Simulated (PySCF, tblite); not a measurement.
# C2HF3O: bond homolysis, part 3 of 3

tblite 0.8.0 and PySCF 2.14.0. Atoms count from 0.

### 21 Optimising the geometry at PBE0-D3(BJ)/def2-SVP

This step treats C2F3O radical, labelled `O=[C]C(F)(F)F` (the label fixes atoms and charge, not where charge and spin sit).

Job settings and geometry (Å):

```
{"job": {"xc": "PBE0", "basis": "def2-SVP", "d3": "d3bj", "grid": 1, "kind": "geom"}, "charge": 0, "multiplicity": 2}
O      0.415628    -0.527176    -1.803219
C      0.282679     0.177328    -0.874037
C     -0.201588    -0.160477     0.544557
F      0.759049     0.100074     1.428750
F     -0.544672    -1.448786     0.689423
F     -1.267443     0.573457     0.855577
```

Log:

```text
step   0  E = -450.10555474  max force = 0.020028
step   1  E = -450.09662745  max force = 0.060473
step   2  E = -450.10419929  max force = 0.036402
step   3  E = -450.10647278  max force = 0.007967
step   4  E = -450.10663311  max force = 0.001566
step   5  E = -450.10665728  max force = 0.000472
step   6  E = -450.10667090  max force = 0.000550
step   7  E = -450.10674239  max force = 0.001791
step   8  E = -450.10683423  max force = 0.003429
step   9  E = -450.10685487  max force = 0.001900
step  10  E = -450.10686413  max force = 0.000174
optimisation converged
```

Run time: 38 s. Hardware: 1 thread of Arm Neoverse V2, shared host.

Step by step: (the energy doesn't fall at every step)

```
step  energy from step 0 (eV)  largest force component (eV/Å)
   0                   0.0000                          1.0299
   1                   0.2429                          3.1096
   2                   0.0369                          1.8719
   3                  -0.0250                          0.4097
   4                  -0.0293                          0.0805
   5                  -0.0300                          0.0243
   6                  -0.0304                          0.0283
   7                  -0.0323                          0.0921
   8                  -0.0348                          0.1763
   9                  -0.0354                          0.0977
  10                  -0.0356                          0.0089
```

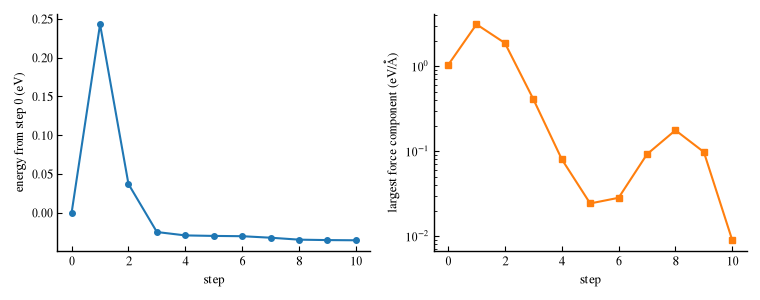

Energy and largest force along the relaxation.

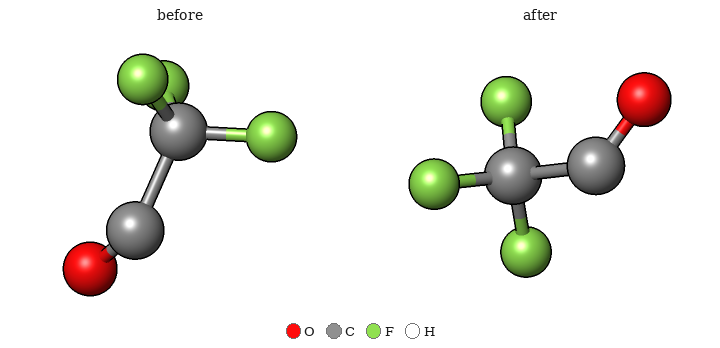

The geometry before (left) and after (right).

Distances of close pairs at the start and the end, largest changes first:

| bond | before (Å) | after (Å) | change (Å) |
| --- | --- | --- | --- |
| C2–F4 | 1.341 | 1.325 | -0.017 |
| C1–C2 | 1.537 | 1.548 | +0.012 |
| C2–F3 | 1.331 | 1.323 | -0.008 |
| C2–F5 | 1.331 | 1.324 | -0.007 |
| O0–C1 | 1.174 | 1.170 | -0.003 |

The end geometry stands in the next job.

| at the end point | value |
| --- | --- |
| rotational constants (GHz, main isotopes) | 5.698, 3.018, 3.014 |
| dipole moment (D) | 0.40 |
| ⟨S²⟩ | 0.753 |

### 22 Harmonic vibrations (C2F3O radical): PBE0-D3(BJ)/def2-SVP

Job settings and geometry (Å):

```
{"job": {"xc": "PBE0", "basis": "def2-SVP", "d3": "d3bj", "grid": 2, "kind": "hessian"}, "charge": 0, "multiplicity": 2}
O     -0.942802     0.787592     1.635091
C     -0.445137     0.793795     0.576034
C      0.086585    -0.452761    -0.172761
F     -0.483355    -0.515075    -1.365068
F     -0.167730    -1.573908     0.485102
F      1.396524    -0.325805    -0.317333
```

Log:

```text
coarse grid: 6520 points
cycle   1  E = -449.8109136656  dE =  1.135e+00  |g| = 7.853e-01  |ddm| = 2.068e+00
cycle   2  E = -449.0745014225  dE =  7.364e-01  |g| = 1.615e+00  |ddm| = 1.574e+00
cycle   3  E = -450.0187067756  dE = -9.442e-01  |g| = 2.427e-01  |ddm| = 1.170e+00
cycle   4  E = -450.0396540194  dE = -2.095e-02  |g| = 6.660e-02  |ddm| = 2.015e-01
cycle   5  E = -450.0412418821  dE = -1.588e-03  |g| = 7.752e-03  |ddm| = 4.809e-02
cycle   6  E = -450.0412723548  dE = -3.047e-05  |g| = 2.955e-03  |ddm| = 9.887e-03
cycle   7  E = -450.0412768477  dE = -4.493e-06  |g| = 7.979e-04  |ddm| = 4.368e-03
final grid: 68440 points
cycle   8  E = -450.1068117829  dE = -8.366e-06  |g| = 6.746e-03  |ddm| = 9.697e-03
cycle   9  E = -450.1067488796  dE =  6.290e-05  |g| = 1.453e-02  |ddm| = 1.318e-02
cycle  10  E = -450.1068284893  dE = -7.961e-05  |g| = 8.983e-04  |ddm| = 9.346e-03
cycle  11  E = -450.1068287644  dE = -2.751e-07  |g| = 1.179e-04  |ddm| = 6.168e-04
cycle  12  E = -450.1068287748  dE = -1.041e-08  |g| = 4.896e-05  |ddm| = 1.482e-04
cycle  13  E = -450.1068287777  dE = -2.918e-09  |g| = 2.436e-05  |ddm| = 8.580e-05
cycle  14  E = -450.1068287785  dE = -7.581e-10  |g| = 1.499e-05  |ddm| = 4.502e-05
cycle  15  E = -450.1068287787  dE = -2.655e-10  |g| = 5.041e-06  |ddm| = 2.688e-05
cycle  16  E = -450.1068287788  dE = -4.809e-11  |g| = 1.927e-06  |ddm| = 1.279e-05
converged SCF energy = -450.1068287788

mode    cm-1
  1      52.9
  2     238.5
  3     406.5
  4     428.9
  5     553.8
  6     558.9
  7     690.0
  8     831.7
  9    1225.6
 10    1272.1
 11    1290.6
 12    2047.5
ZPE 57.403  H(298)-E 73.921  G(298)-E -21.041 kJ/mol  S 318.50 J/(mol K)
```

It took 99 s on 1 thread of Arm Neoverse V2, shared host; peak memory 1.4 GiB.

Zero-point energy 57.40 kJ/mol (xTB gave 50.59).

### 23 Single point (C2F3O radical): M06-2X/def2-TZVP

Geometry: PBE0-D3(BJ)/def2-SVP.

Job settings and geometry (Å):

```
{"job": {"kind": "sp", "xc": "M06-2X", "basis": "def2-TZVP", "grid": 3}, "charge": 0, "multiplicity": 2}
O     -0.942802     0.787592     1.635091
C     -0.445137     0.793795     0.576034
C      0.086585    -0.452761    -0.172761
F     -0.483355    -0.515075    -1.365068
F     -0.167730    -1.573908     0.485102
F      1.396524    -0.325805    -0.317333
```

Log:

```text
coarse grid: 31440 points
cycle   1  E = -450.6943511195  dE =  1.266e+00  |g| = 7.936e-01  |ddm| = 1.645e+00
cycle   2  E = -450.3593957918  dE =  3.350e-01  |g| = 1.309e+00  |ddm| = 9.326e-01
cycle   3  E = -450.9232564286  dE = -5.639e-01  |g| = 1.645e-01  |ddm| = 5.637e-01
cycle   4  E = -450.9317537727  dE = -8.497e-03  |g| = 5.940e-02  |ddm| = 9.282e-02
cycle   5  E = -450.9329411832  dE = -1.187e-03  |g| = 1.101e-02  |ddm| = 3.237e-02
cycle   6  E = -450.9329940035  dE = -5.282e-05  |g| = 3.830e-03  |ddm| = 1.034e-02
cycle   7  E = -450.9330035893  dE = -9.586e-06  |g| = 9.618e-04  |ddm| = 6.017e-03
final grid: 85104 points
cycle   8  E = -450.9335070256  dE = -8.558e-06  |g| = 1.888e-03  |ddm| = 8.070e-03
cycle   9  E = -450.9335074972  dE = -4.716e-07  |g| = 1.807e-03  |ddm| = 2.092e-03
cycle  10  E = -450.9335085051  dE = -1.008e-06  |g| = 5.705e-04  |ddm| = 9.425e-04
cycle  11  E = -450.9335086557  dE = -1.506e-07  |g| = 2.150e-04  |ddm| = 3.699e-04
cycle  12  E = -450.9335087268  dE = -7.109e-08  |g| = 9.479e-05  |ddm| = 4.363e-04
cycle  13  E = -450.9335087438  dE = -1.702e-08  |g| = 5.794e-05  |ddm| = 1.814e-04
cycle  14  E = -450.9335087505  dE = -6.663e-09  |g| = 2.572e-05  |ddm| = 1.142e-04
converged SCF energy = -450.9335087505
```

Wall time 28 s (1 thread of Arm Neoverse V2, shared host); peak memory 0.76 GiB.

### 24 Bond homolysis: M06-2X/def2-TZVP

This step combines the energies above: geometries from PBE0-D3(BJ)/def2-SVP, zero-point and thermal terms from PBE0-D3(BJ)/def2-SVP.

Job settings and geometry (Å):

```
{"job": {"kind": "bd", "cap": 8, "geom": {"xc": "PBE0", "basis": "def2-SVP", "d3": "d3bj", "grid": 1}, "hess": 1, "level": {"xc": "M06-2X", "basis": "def2-TZVP", "grid": 3}}, "charge": 0, "multiplicity": 1}
O      0.374120    -0.568224    -1.741285
C      0.296125     0.218806    -0.849415
C     -0.199692    -0.167195     0.550121
F      0.758559     0.088710     1.442304
F     -0.530792    -1.440775     0.623464
F     -1.260913     0.579118     0.859010
H      0.568992     1.298845    -0.939595
```

Output (the driver's rows laid out field by field):

```text
homolysis bond by bond, M06-2X/def2-TZVP // PBE0-D3(BJ)/def2-SVP

row 1
  atoms                   2 3
  elements                C F
  length                  1.3341
  fragments               formula C2HF2O, charge 0, multiplicity 2, smiles O=C[C](F)F, kept yes, pieces 1, point_group Cs, largest_spin C 0.577; formula F, charge 0, multiplicity 2, smiles [F], kept yes, pieces 1
  electronic              479.66
  zero_kelvin             467.08
  enthalpy                471.29
  free_energy             427.47

row 2
  atoms                   1 2
  elements                C C
  length                  1.5341
  fragments               formula CHO, charge 0, multiplicity 2, smiles [CH]=O, kept yes, pieces 1, point_group Cs, largest_spin C 0.599; formula CF3, charge 0, multiplicity 2, smiles F[C](F)F, kept yes, pieces 1, point_group C3v, largest_spin C 0.805
  electronic              361.9
  zero_kelvin             340.58
  enthalpy                345.29
  free_energy             293.18

row 3
  atoms                   1 6
  elements                C H
  length                  1.1176
  fragments               formula C2F3O, charge 0, multiplicity 2, smiles O=[C]C(F)(F)F, kept yes, pieces 1, point_group C1, largest_spin C 0.587; formula H, charge 0, multiplicity 2, smiles [H], kept yes, pieces 1
  electronic              410.07
  zero_kelvin             378.07
  enthalpy                384.12
  free_energy             348.46
```

Run time: 7 min. Hardware: 1 thread of Arm Neoverse V2, shared host.

Some single points behind these values are not shown above.

Dissociation energies (kJ/mol, gas phase, 298 K for the thermal columns):

```csv
bond,fragments,electronic,enthalpy,free energy
C2–F3,O=C[C](F)F + [F],479.7,471.3,427.5
C1–C2,[CH]=O + F[C](F)F,361.9,345.3,293.2
C1–H6,O=[C]C(F)(F)F + [H],410.1,384.1,348.5
```

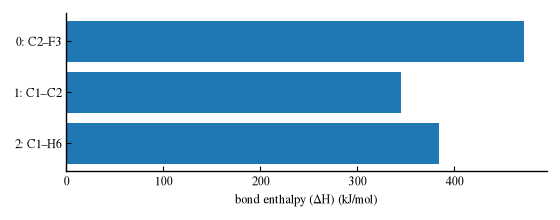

Dissociation energies, as enthalpies.

### 25 What came out

What follows sums up all 3 parts.

| quantity | value |
| --- | --- |
| strongest single infrared mode (GFN2-xTB) | 1072 cm⁻¹, 298 km/mol |
| zero-point energy (GFN2-xTB) | 19.3 kcal/mol |
| point group | Cs |
| rotational constants (main isotopes) | 5.52, 3.01, 2.96 GHz |
| bond enthalpy (ΔH), C2–F3 (M06-2X/def2-TZVP) | 471.3 kJ/mol |
| bond enthalpy (ΔH), C1–C2 (M06-2X/def2-TZVP) | 345.3 kJ/mol |
| bond enthalpy (ΔH), C1–H6 (M06-2X/def2-TZVP) | 384.1 kJ/mol |

In words: No mode is imaginary among the 15: a minimum at this level. The strongest single mode, at 1072 cm⁻¹, moves mainly C2. Unscaled tight-binding wavenumbers are off by several per cent, some by more. Its intensities can rank the bands wrongly. Relaxing lowered the energy by 0.027 eV in 6 steps; the close pair that moved most is C1–C2, from 1.551 to 1.534 Å (PBE0/def2-SVP). At M06-2X/def2-TZVP the bond enthalpy (ΔH) runs from 345.3 kJ/mol (C1–C2) to 471.3 kJ/mol (C2–F3).
